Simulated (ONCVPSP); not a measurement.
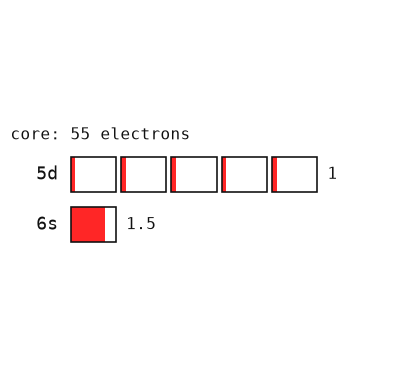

Figure 1. The valence shells of the reference configuration: a box for each of the 2l + 1 orbitals, shaded by the share of the shell that is filled, with the electron count at the right.

# Run report: Ce, pseudopotential generation

System: cerium (Ce, Z = 58), core [Xe] 4f1, reference valence 5d1 6s1.5 (an ion of charge +0.5), valence charge 3.
Method: ONCV potential, PBE, non-relativistic, made with ONCVPSP 4.0.1.

Input:
```
# ATOM AND REFERENCE CONFIGURATION
# atsym  z   nc   nv     iexc    psfile
  Ce 58.00   12    2        4      upf
#
#   n    l    f
    1    0    2.00
    2    0    2.00
    2    1    6.00
    3    0    2.00
    3    1    6.00
    3    2   10.00
    4    0    2.00
    4    1    6.00
    4    2   10.00
    4    3    1.00
    5    0    2.00
    5    1    6.00
    5    2    1.00
    6    0    1.50
#
# PSEUDOPOTENTIAL AND OPTIMIZATION
# lmax
    2
#
#   l,   rc,      ep,       ncon, nbas, qcut
    0    3.05    0.00    4    9    2.10
    1    2.70    0.03    3    7    2.60
    2    2.70    0.00    4    8    3.80
#
# LOCAL POTENTIAL
# lloc, lpopt,  rc(5),   dvloc0
    1    5    2.70    0.00
#
# VANDERBILT-KLEINMAN-BYLANDER PROJECTORs
# l, nproj, debl
    0    2    0.80
    1    0    2.40
    2    2    1.70
#
# MODEL CORE CHARGE
# icmod, fcfact, rcfact
    2    0.60    0.85
#
# LOG DERIVATIVE ANALYSIS
# epsh1, epsh2, depsh
   -2.00    5.00    0.02
#
# OUTPUT GRID
# rlmax, drl
    6.00    0.01
#
# TEST CONFIGURATIONS
# ncnf
    4
# nvcnf
#   n    l    f
    2
    5    2    1.00
    6    0    2.00
#
    2
    5    2    1.00
    6    0    1.00
#
    2
    5    2    1.00
    6    0    0.00
#
    3
    5    2    0.00
    6    0    2.00
    6    1    1.00
#
```

The log's header says scalar-relativistic, as this program prints it for non-relativistic runs too.

Hardware: 1 CPU thread, shared host.

Launched with:
```bash
oncvpspnr.x < Ce.dat > Ce.out
```

Output (extracts):
```
ONCVPSP  (Optimized Norm-Conservinng Vanderbilt PSeudopotential)
scalar-relativistic version 4.0.1

#   n    l    f        energy (Ha)
    1    0    2.00    -1.4076055E+03
    2    0    2.00    -2.1895138E+02
    2    1    6.00    -2.0709094E+02
    3    0    2.00    -4.7181486E+01
    3    1    6.00    -4.2055435E+01
    3    2   10.00    -3.2510331E+01
    4    0    2.00    -9.5618422E+00
    4    1    6.00    -7.6486807E+00
    4    2   10.00    -4.2944716E+00
    4    3    1.00    -4.2846726E-01
    5    0    2.00    -1.4669522E+00
    5    1    6.00    -9.4790547E-01
    5    2    1.00    -2.3185639E-01
    6    0    1.50    -2.1068018E-01

Reference configufation results
  iterations    26
  all-electron total energy (Ha)   -8.56912654D+03

Begin loop to  construct optimized pseudo wave functions
and semi-local pseudopoentials for all angular momenta

   Wellstate for l =  0  n =  7
     eigenvalue =   0.5893
     asymptotic potential =   1.0893
     half-point radius =  5.2339

Calculating optimized projector #   1

 for l=   0

    Fraction of norm inside rc  0.166867
    Optimizing pswf for qcut=   2.10 a_B^-1,  ecut=   2.20 Ha

optimize: ERROR ps0norm > uunorm, code will stop
```

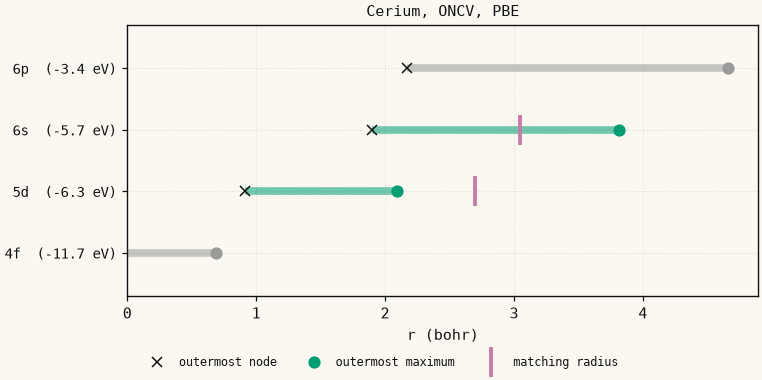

Figure 2. Outer shells of the all-electron reference atom: each bar runs from the outermost node (or the nucleus) to the outermost maximum of u(r); the tick is the radius chosen for the pseudo-wave. Shells without a tick have no pseudo-wave of their own. Levels, nodes and maxima are from ld1.x, non-relativistic.

- Radii against the shells: 5d: 2.70 bohr, outside the maximum; 6s: 3.05 bohr, between node and maximum.

Outcome:

```tsv
quantity	value
outcome	ended with an error
```

What went wrong:

The generator stopped with the message “optimize: ERROR ps0norm > uunorm, code will stop”. In words: the continuity conditions at rc already need more norm inside rc than the all-electron wave has, so norm conservation cannot be met. The open f shell is frozen into the core, so the potential fits one valence alone and carries no f magnetism. It was at work on the s channel when it stopped.

Cost: the ONCVPSP run behind this lasted 0.35 s of wall time on one thread (processor not recorded).
